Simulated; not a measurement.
Single-point calculation of BClF2

- system: BClF2
- method: RPA (PBE)/def2-TZVP, RKS

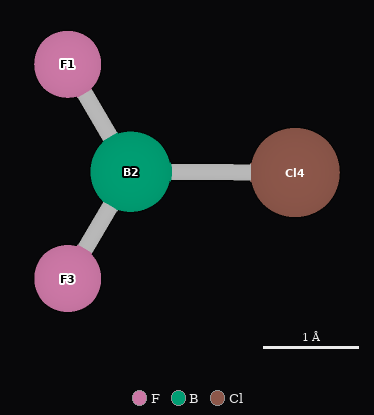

Figure 1. The structure (ball-and-stick view, seen on its broad side; atoms are numbered from 1 in the order of the input). Bond lengths as drawn: B–Cl 1.74 Å and B–F 1.31 Å.

## Input
```yaml
crystal:
  periodic: [false, false, false]
  atoms:
    - {symbol: F, position_ang: [1.576680, 4.540210, -1.749560]}
    - {symbol: B, position_ang: [1.189640, 3.299590, -1.917950]}
    - {symbol: F, position_ang: [1.862690, 2.529790, -2.737220]}
    - {symbol: Cl, position_ang: [-0.197090, 2.684100, -1.066670]}
basis:
  gaussian:
    orbitals: def2-TZVP
    ghost_atoms: [{symbol: O, position_ang: [0.411800, -0.131800, 0.212500]}, {symbol: H, position_ang: [-0.411800, 0.131800, -0.212500]}]
hamiltonian: {xc: {name: PBE}}
correlation: {method: rpa, frozen_orbitals: {B: 1, Cl: 5, F: 1}}
```

Hardware: 1 thread of Intel Xeon @ 2.50GHz (Skylake/Cascade Lake), 189 GiB of memory available, shared host.

Run as:
```bash
dft run molecule.yaml --threads 1 --pin off --max-ram 2610MiB --events-out events.jsonl --progress --plain --runs-dir runs
```

## The program's output
```
Functional definition: PBE
  name "PBE"
  parameter kappa = 0.804
  parameter beta = 0.06672455060314922
  exchange = pbe_x(kappa = kappa, mu = beta*pi^2/3)
  correlation = pbe_c(beta = beta)
1090 factors; integrals over basis functions are off by at most 1.0e-3 eV
mean field evaluation 1: about -18626.3531 eV, gradient 4.2e1 eV
mean field evaluation 2: about -18626.3502 eV, gradient 4.2e1 eV
mean field evaluation 4: about -18628.7105 eV, gradient 7.9e0 eV
mean field evaluation 8: about -18628.8295 eV, gradient 1.9e-1 eV
mean field evaluation 16: about -18628.8296 eV, gradient 1.7e-5 eV
mean field -18628.82959962 eV, -684.5968607117 hartree, gradient 1.1e-6 eV, S^2 0.000000; 0 other end points of the search recorded, 0 dependent functions left out
8 core orbitals not correlated: weight in the atoms' cores, before any rotation towards them, 1.000 or more for the frozen orbitals, at most 0.000 for the correlated occupied ones
reference -18593.52216352 eV, -683.2993363675 hartree; 12, 12 occupied and 147, 147 virtual orbitals, 1090 factors
Total energy: -18625.63322173 eV, -684.4793959910 hartree
```

## Summary

- outcome: converged
- total energy: −684.479396 hartree
- SCF energy: −684.596862 hartree
- correlation energy: −1.180060 hartree
- basis functions: 167
- SCF solution under orbital rotations: stable
- wall time: 9.6 s
- peak memory: 0.27 GiB
